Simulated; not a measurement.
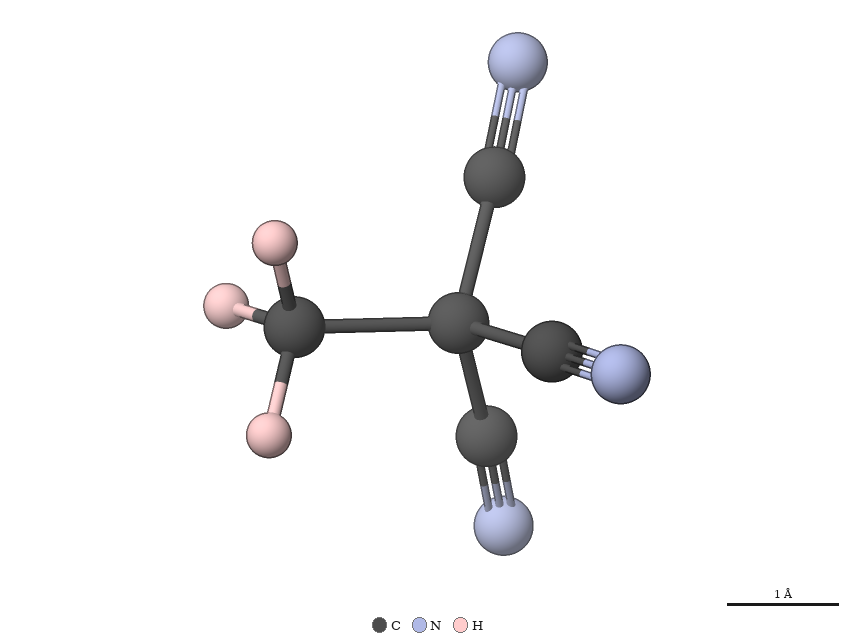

The structure as it stands in the input.

Input:

```yaml
crystal:
  periodic: [false, false, false]
  atoms:
    - {symbol: C, position_ang: [-0.783984, -0.596045, -0.772022]}
    - {symbol: C, position_ang: [0.185199, 0.140797, 0.182346]}
    - {symbol: C, position_ang: [1.565966, -0.000319, -0.306958]}
    - {symbol: N, position_ang: [2.626653, -0.134659, -0.723027]}
    - {symbol: C, position_ang: [-0.165596, 1.568901, 0.239811]}
    - {symbol: N, position_ang: [-0.472907, 2.674129, 0.255572]}
    - {symbol: C, position_ang: [0.087337, -0.437517, 1.532093]}
    - {symbol: N, position_ang: [-0.019982, -0.917252, 2.568700]}
    - {symbol: H, position_ang: [-1.801985, -0.485810, -0.401722]}
    - {symbol: H, position_ang: [-0.704210, -0.161314, -1.767133]}
    - {symbol: H, position_ang: [-0.516502, -1.650931, -0.807662]}
basis:
  gaussian: {orbitals: "6-31G*"}
hamiltonian: {xc: {name: revPBE}, dispersion: d3bjatm}
md: {timestep: 0.5 fs, n_steps: 20, ensemble: nvt_langevin, temperature: 300, initial_velocities: maxwell_boltzmann, friction: 0.01, seed: 753}
```

It was started with:

```sh
dft run in.yaml --threads 2 --pin off --events-out ev --progress --plain --max-ram 32768MiB --backend cpu
```

What the program printed (its end):

```
mean field -9698.45466806 eV, -356.4116352025 hartree, gradient 1.7e-5 eV, S^2 0.000000; 1 other end points of the search recorded, 0 dependent functions left out
the calculation of the forces begins
reference -9698.45469701 eV, -356.4116362665 hartree; 27, 27 occupied and 99, 99 virtual orbitals, 1467 factors
md step    20: t =    10.00 fs  T =   170.1 K  F+E_penalty+E_count = -9699.20562994 eV  E_kin = 0.241883 eV  (32 SCF iters)
Total energy: -9699.20565889 eV, -356.4392336064 hartree
Atom 0 at    -0.820610    -0.586915    -0.781247 Å, force     1.652346    -0.523689    -0.775901 eV/Å
Atom 1 at     0.149348     0.144019     0.202943 Å, force     0.556489    -0.369589    -1.205459 eV/Å
Atom 2 at     1.579932    -0.002741    -0.306439 Å, force     0.713495    -0.385029    -0.580489 eV/Å
Atom 3 at     2.660949    -0.198394    -0.763887 Å, force    -1.526840     0.357258     0.706872 eV/Å
Atom 4 at    -0.186114     1.547093     0.276570 Å, force    -0.767234     4.201509     0.036529 eV/Å
Atom 5 at    -0.447986     2.718904     0.294554 Å, force     0.540545    -2.744946    -0.024510 eV/Å
Atom 6 at     0.057478    -0.439021     1.502860 Å, force     0.136864    -0.132269     0.625516 eV/Å
Atom 7 at    -0.017486    -0.895103     2.568194 Å, force    -0.152625    -0.664083     1.350161 eV/Å
Atom 8 at    -1.884120    -0.551722    -0.608743 Å, force    -0.513197     0.254387     0.674821 eV/Å
Atom 9 at    -0.575012    -0.119989    -1.724760 Å, force    -0.286945     0.205129    -0.864889 eV/Å
Atom 10 at    -0.437049    -1.615428    -0.850223 Å, force    -0.352897    -0.198678     0.057350 eV/Å
Dipole moment:    -0.469711    -0.345429    -0.471738 e Å
```

The calculation finished and met its thresholds.

Time and hardware: the run behind this (11 atoms in its input) took 42 s of wall time on 2 threads of AMD EPYC 7R13. The host was shared, so the time is rough. The program was a development build.
